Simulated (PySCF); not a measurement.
**Run report: C2H8F2Si2, geometry relaxation**

C2H8F2Si2, SMILES FC(F)([SiH3])C[SiH3], computed with PBE0-D3(BJ)/def2-SVP geometry optimisation, gas phase (PySCF 2.14.0).

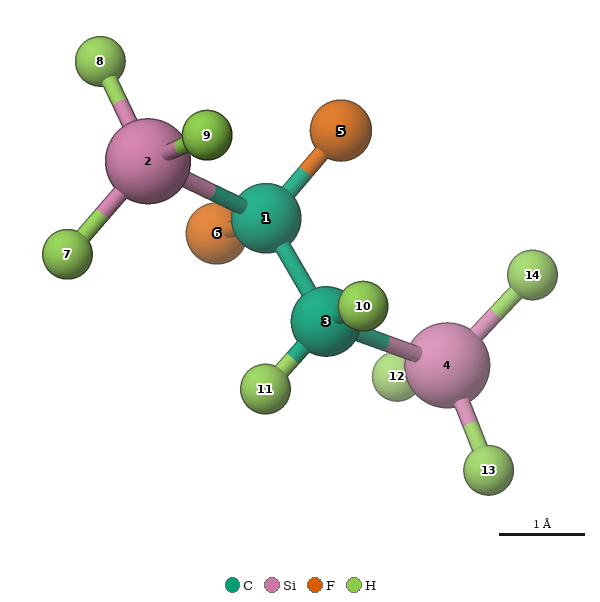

*The input geometry (ball-and-stick view, seen at a tilt; atoms are numbered from 1 in the order of the input).*

Bond lengths as drawn: C–C 1.47 Å, C–F 1.38 to 1.40 Å, C–H 1.08 to 1.10 Å, C–Si 1.95 to 1.96 Å and H–Si 1.42 to 1.47 Å.

**The input**
```
{"job": {"xc": "PBE0", "basis": "def2-SVP", "d3": "d3bj", "grid": 2, "kind": "geom", "shake": 0.01}, "charge": 0, "multiplicity": 1}
C     -0.563535     0.371584    -0.030016
Si    -2.334931    -0.445431     0.062574
C      0.593581    -0.529511    -0.016380
Si     2.310604     0.422764    -0.028948
F     -0.481176     1.307697     0.980358
F     -0.537938     1.178704    -1.174993
H     -2.398877    -1.341109    -1.084610
H     -3.301174     0.634447     0.004563
H     -2.355221    -1.160152     1.352541
H      0.531858    -1.151007     0.894249
H      0.527248    -1.189854    -0.862870
H      2.316494     1.303029    -1.181998
H      3.298822    -0.587829    -0.129454
H      2.387767     1.172060     1.229394
```

The first line tells a small driver script what to run in PySCF; the rest is the geometry in Å.

Command:
```bash
OMP_NUM_THREADS=1 python <driver script> task.json out
```

**The program's output**
```
step   0  E = -858.75165306  max force = 0.044055
step   1  E = -858.76075410  max force = 0.005947
step   2  E = -858.76112826  max force = 0.001660
step   3  E = -858.76119205  max force = 0.001067
step   4  E = -858.76123698  max force = 0.000940
step   5  E = -858.76125704  max force = 0.000775
step   6  E = -858.76127718  max force = 0.000688
step   7  E = -858.76128777  max force = 0.001055
step   8  E = -858.76129451  max force = 0.000837
step   9  E = -858.76129728  max force = 0.000322
optimisation converged
```

**Trajectory as extended XYZ (Å, eV, eV/Å), 10 frames, from step=0 to step=9**
```
14
Properties=species:S:1:pos:R:3:forces:R:3 step=0 energy=-23367.82273
C    -0.5635    0.3716   -0.0300   -1.3882   1.7991  -0.5166
Si   -2.3349   -0.4454    0.0626    1.3473   0.3873   0.2357
C     0.5936   -0.5295   -0.0164    1.4028   0.3694   0.8434
Si    2.3106    0.4228   -0.0290   -2.2654  -0.1138   0.3128
F    -0.4812    1.3077    0.9804    0.1061  -0.4938   0.2432
F    -0.5379    1.1787   -1.1750    0.0118  -0.8106   0.2433
H    -2.3989   -1.3411   -1.0846   -0.2357  -0.4908  -0.4629
H    -3.3012    0.6344    0.0046   -0.6199   0.4492  -0.0305
H    -2.3552   -1.1602    1.3525   -0.1969  -0.2479   0.2266
H     0.5319   -1.1510    0.8942    0.1225  -0.0017  -0.0672
H     0.5272   -1.1899   -0.8629    0.0313  -0.5746  -0.7254
H     2.3165    1.3030   -1.1820    0.1769   0.5019  -0.5789
H     3.2988   -0.5878   -0.1295    1.2674  -1.0211  -0.0735
H     2.3878    1.1721    1.2294    0.2399   0.2474   0.3501
14
Properties=species:S:1:pos:R:3:forces:R:3 step=1 energy=-23368.07038
C    -0.5955    0.3987   -0.1042    0.1905  -0.3058   0.0712
Si   -2.3085   -0.4426    0.1333   -0.1580  -0.0515  -0.0240
C     0.6160   -0.4961    0.0155   -0.1600  -0.1779  -0.1284
Si    2.2697    0.4321   -0.0278   -0.0590   0.2390   0.1177
F    -0.4737    1.4279    0.7888   -0.0653   0.1361  -0.0231
F    -0.5944    0.9418   -1.3569   -0.0410   0.2901  -0.1049
H    -2.4926   -1.4168   -0.9821    0.0147  -0.0095   0.0182
H    -3.3608    0.6085    0.0725   -0.0159   0.0075   0.0133
H    -2.3560   -1.1625    1.4399    0.0360   0.0415   0.0120
H     0.5568   -1.0799    0.9469    0.0476  -0.0013   0.0593
H     0.5790   -1.2201   -0.8178    0.0581   0.0307   0.0795
H     2.3501    1.3425   -1.2031   -0.0181   0.0164  -0.0284
H     3.3576   -0.5672   -0.1185    0.1783  -0.2083  -0.0319
H     2.4625    1.2170    1.2277   -0.0080  -0.0071  -0.0305
14
Properties=species:S:1:pos:R:3:forces:R:3 step=2 energy=-23368.08056
C    -0.5978    0.3988   -0.1114    0.0374  -0.0850  -0.0243
Si   -2.3167   -0.4457    0.1300   -0.0215   0.0084  -0.0316
C     0.6159   -0.4975    0.0103   -0.0853   0.0257  -0.0724
Si    2.2762    0.4323   -0.0236   -0.0027   0.0390   0.0231
F    -0.4875    1.4296    0.7838   -0.0034   0.0051   0.0665
F    -0.6026    0.9735   -1.3552    0.0302   0.0091   0.0006
H    -2.5015   -1.4285   -0.9771    0.0034  -0.0131   0.0123
H    -3.3743    0.6016    0.0751    0.0050  -0.0044   0.0030
H    -2.3433   -1.1526    1.4435    0.0164   0.0208   0.0143
H     0.5604   -1.0797    0.9446    0.0003   0.0306   0.0120
H     0.5913   -1.2228   -0.8192    0.0186  -0.0013   0.0134
H     2.3575    1.3416   -1.2017   -0.0036  -0.0040  -0.0013
H     3.3659   -0.5846   -0.1148    0.0073  -0.0279  -0.0095
H     2.4668    1.2175    1.2301   -0.0019  -0.0031  -0.0062
14
Properties=species:S:1:pos:R:3:forces:R:3 step=3 energy=-23368.08230
C    -0.5980    0.3982   -0.1134   -0.0056  -0.0168  -0.0549
Si   -2.3175   -0.4462    0.1268    0.0084   0.0115  -0.0131
C     0.6139   -0.4965    0.0059   -0.0217   0.0174  -0.0207
Si    2.2752    0.4331   -0.0229    0.0122  -0.0142  -0.0043
F    -0.4907    1.4222    0.7918   -0.0016  -0.0110   0.0417
F    -0.5976    0.9837   -1.3529    0.0154  -0.0031   0.0268
H    -2.5026   -1.4380   -0.9719    0.0000  -0.0100   0.0097
H    -3.3764    0.5993    0.0710    0.0011  -0.0033  -0.0043
H    -2.3338   -1.1409    1.4470    0.0025   0.0115   0.0085
H     0.5576   -1.0762    0.9417    0.0040   0.0147   0.0066
H     0.5948   -1.2224   -0.8226    0.0020  -0.0091   0.0010
H     2.3582    1.3417   -1.2016    0.0029  -0.0034   0.0029
H     3.3616   -0.5915   -0.1155   -0.0215   0.0166  -0.0018
H     2.4654    1.2172    1.2308    0.0019  -0.0010   0.0018
14
Properties=species:S:1:pos:R:3:forces:R:3 step=4 energy=-23368.08352
C    -0.5985    0.3980   -0.1149   -0.0300   0.0364  -0.0483
Si   -2.3179   -0.4457    0.1224    0.0183   0.0024   0.0101
C     0.6115   -0.4957    0.0007    0.0359  -0.0011   0.0134
Si    2.2742    0.4325   -0.0241    0.0055  -0.0327  -0.0196
F    -0.4954    1.4096    0.8069    0.0019  -0.0119   0.0101
F    -0.5909    1.0001   -1.3460    0.0004  -0.0051   0.0354
H    -2.5019   -1.4528   -0.9623   -0.0016  -0.0060   0.0036
H    -3.3788    0.5969    0.0585   -0.0023  -0.0002  -0.0117
H    -2.3270   -1.1213    1.4528   -0.0094   0.0024   0.0005
H     0.5561   -1.0728    0.9383    0.0020  -0.0002  -0.0015
H     0.5967   -1.2224   -0.8267   -0.0112  -0.0101  -0.0032
H     2.3607    1.3416   -1.2020    0.0047   0.0014   0.0025
H     3.3547   -0.5982   -0.1200   -0.0160   0.0247   0.0036
H     2.4668    1.2136    1.2307    0.0019  -0.0001   0.0052
14
Properties=species:S:1:pos:R:3:forces:R:3 step=5 energy=-23368.08406
C    -0.5987    0.3991   -0.1130   -0.0214   0.0396  -0.0156
Si   -2.3184   -0.4444    0.1203    0.0124  -0.0028   0.0137
C     0.6107   -0.4956   -0.0011    0.0399  -0.0077   0.0135
Si    2.2746    0.4302   -0.0273   -0.0016  -0.0204  -0.0165
F    -0.4974    1.4017    0.8198    0.0040  -0.0112  -0.0052
F    -0.5867    1.0125   -1.3375   -0.0081   0.0006   0.0194
H    -2.4988   -1.4623   -0.9550    0.0004  -0.0024   0.0005
H    -3.3802    0.5964    0.0440   -0.0020   0.0011  -0.0124
H    -2.3312   -1.1074    1.4570   -0.0097   0.0001  -0.0020
H     0.5567   -1.0721    0.9369   -0.0004  -0.0052  -0.0026
H     0.5944   -1.2226   -0.8285   -0.0130  -0.0062  -0.0015
H     2.3623    1.3412   -1.2035    0.0023   0.0022   0.0016
H     3.3522   -0.6018   -0.1267   -0.0034   0.0122   0.0036
H     2.4706    1.2085    1.2289    0.0006   0.0000   0.0036
14
Properties=species:S:1:pos:R:3:forces:R:3 step=6 energy=-23368.08461
C    -0.5983    0.4020   -0.1069   -0.0013   0.0203   0.0354
Si   -2.3189   -0.4412    0.1188   -0.0011  -0.0053   0.0066
C     0.6099   -0.4962   -0.0017    0.0192  -0.0081  -0.0005
Si    2.2758    0.4249   -0.0336   -0.0045   0.0012  -0.0046
F    -0.4975    1.3929    0.8390    0.0067  -0.0088  -0.0175
F    -0.5826    1.0297   -1.3227   -0.0121   0.0085  -0.0076
H    -2.4903   -1.4724   -0.9456    0.0034   0.0013  -0.0019
H    -3.3811    0.5974    0.0195   -0.0005   0.0014  -0.0084
H    -2.3446   -1.0889    1.4627   -0.0053  -0.0004  -0.0020
H     0.5583   -1.0733    0.9360   -0.0028  -0.0057  -0.0020
H     0.5871   -1.2229   -0.8295   -0.0077   0.0001   0.0009
H     2.3630    1.3395   -1.2071   -0.0015   0.0009   0.0001
H     3.3510   -0.6075   -0.1391    0.0082  -0.0053   0.0015
H     2.4784    1.1992    1.2243   -0.0009  -0.0001  -0.0001
14
Properties=species:S:1:pos:R:3:forces:R:3 step=7 energy=-23368.08490
C    -0.5975    0.4050   -0.0997    0.0100   0.0020   0.0542
Si   -2.3194   -0.4376    0.1190   -0.0072  -0.0033  -0.0027
C     0.6092   -0.4970   -0.0010   -0.0027  -0.0043  -0.0102
Si    2.2773    0.4197   -0.0389   -0.0021   0.0099   0.0039
F    -0.4944    1.3892    0.8526    0.0064  -0.0072  -0.0165
F    -0.5815    1.0407   -1.3109   -0.0094   0.0107  -0.0214
H    -2.4815   -1.4754   -0.9406    0.0042   0.0023  -0.0016
H    -3.3809    0.6000    0.0018    0.0004   0.0007  -0.0027
H    -2.3583   -1.0774    1.4662   -0.0013   0.0005  -0.0003
H     0.5593   -1.0756    0.9359   -0.0020  -0.0033  -0.0005
H     0.5792   -1.2228   -0.8295   -0.0010   0.0033   0.0011
H     2.3621    1.3364   -1.2109   -0.0024  -0.0007  -0.0010
H     3.3510   -0.6134   -0.1493    0.0080  -0.0105  -0.0003
H     2.4856    1.1916    1.2196   -0.0010   0.0000  -0.0020
14
Properties=species:S:1:pos:R:3:forces:R:3 step=8 energy=-23368.08508
C    -0.5964    0.4081   -0.0920    0.0112  -0.0093   0.0430
Si   -2.3201   -0.4330    0.1201   -0.0064   0.0002  -0.0086
C     0.6083   -0.4981   -0.0001   -0.0160   0.0002  -0.0116
Si    2.2787    0.4138   -0.0437    0.0011   0.0087   0.0071
F    -0.4888    1.3879    0.8635    0.0039  -0.0045  -0.0091
F    -0.5818    1.0490   -1.3008   -0.0033   0.0074  -0.0192
H    -2.4732   -1.4737   -0.9380    0.0026   0.0019  -0.0002
H    -3.3802    0.6045   -0.0110    0.0006   0.0003   0.0025
H    -2.3710   -1.0691    1.4686    0.0011   0.0011   0.0011
H     0.5595   -1.0787    0.9357    0.0003  -0.0006   0.0000
H     0.5713   -1.2223   -0.8296    0.0037   0.0043  -0.0002
H     2.3607    1.3315   -1.2150   -0.0011  -0.0020  -0.0015
H     3.3506   -0.6211   -0.1581    0.0026  -0.0077  -0.0011
H     2.4927    1.1847    1.2147   -0.0003  -0.0001  -0.0023
14
Properties=species:S:1:pos:R:3:forces:R:3 step=9 energy=-23368.08516
C    -0.5956    0.4101   -0.0873    0.0054  -0.0082   0.0166
Si   -2.3208   -0.4290    0.1213   -0.0024   0.0019  -0.0066
C     0.6072   -0.4990    0.0000   -0.0130   0.0018  -0.0050
Si    2.2795    0.4095   -0.0461    0.0018   0.0029   0.0046
F    -0.4839    1.3880    0.8687    0.0008  -0.0013  -0.0010
F    -0.5825    1.0529   -1.2959    0.0009   0.0026  -0.0083
H    -2.4698   -1.4694   -0.9376    0.0004   0.0010   0.0005
H    -3.3796    0.6091   -0.0142    0.0004   0.0004   0.0039
H    -2.3772   -1.0649    1.4697    0.0012   0.0009   0.0011
H     0.5590   -1.0811    0.9349    0.0017  -0.0003  -0.0004
H     0.5667   -1.2216   -0.8307    0.0034   0.0030  -0.0020
H     2.3608    1.3266   -1.2179    0.0007  -0.0019  -0.0013
H     3.3492   -0.6281   -0.1622   -0.0014  -0.0026  -0.0007
H     2.4971    1.1803    1.2116    0.0003  -0.0002  -0.0013
```

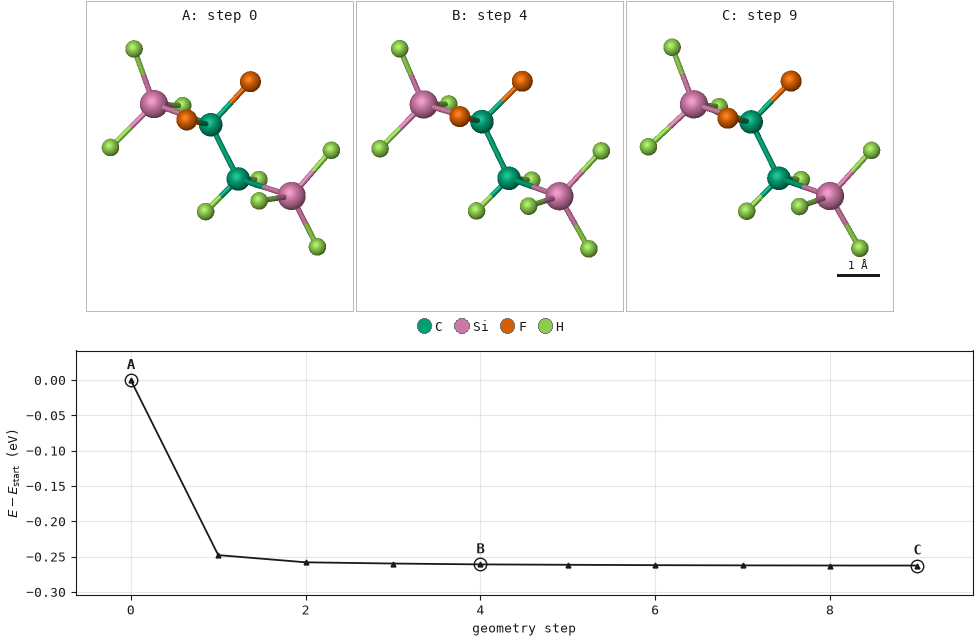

*Frames of the relaxation (ball-and-stick view, seen at a tilt) above the curves, on which the letters mark them (steps are counted from 0).*

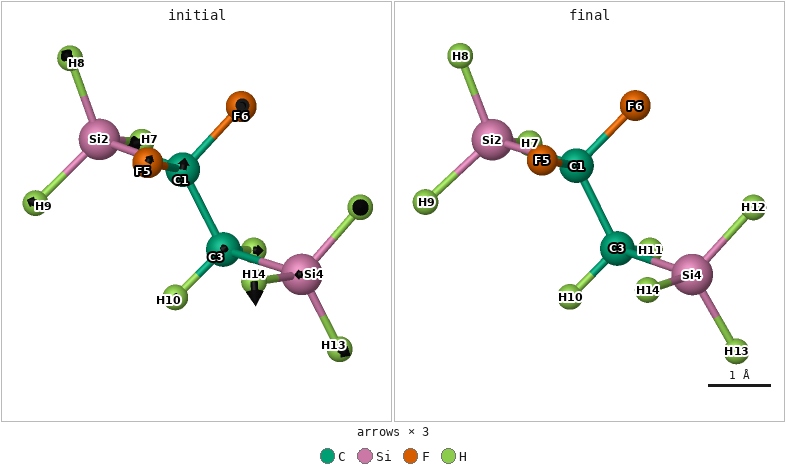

*Before (left) and after (right) the relaxation, at one scale (ball-and-stick view, seen at a tilt). The black arrows give the displacements, magnified 3 times.*

The largest move after the best rigid fit is that of H14, 0.14 Å. Largest moves by element: H 0.14 Å, F 0.09 Å, C 0.07 Å, Si 0.04 Å. Among the contacts that change: Si4–H13 1.417 → 1.495 Å, C3–Si4 1.963 → 1.904 Å, C1–C3 1.467 → 1.510 Å, Si2–H8 1.450 → 1.489 Å. Among the angles that change: F5–C1–F6 101.9° → 106.2°, H13–Si4–H14 112.9° → 108.7°, C3–Si4–H14 106.8° → 110.8°. Over 9 geometry steps the energy falls by 0.262 eV. The largest force component goes from 2.3 to 0.017 eV/Å. (Atoms are counted from 1 in the order of the input.)

**Key numbers**

- outcome: converged
- total energy: −858.761297 hartree
- dipole moment: 2.03 D
- point group: C1
- hardware: 1 CPU thread, shared host
- wall time: 2.2 min
- peak memory: 0.68 GiB

Hardware: one thread of Arm Neoverse V1. The machine was shared with other jobs.
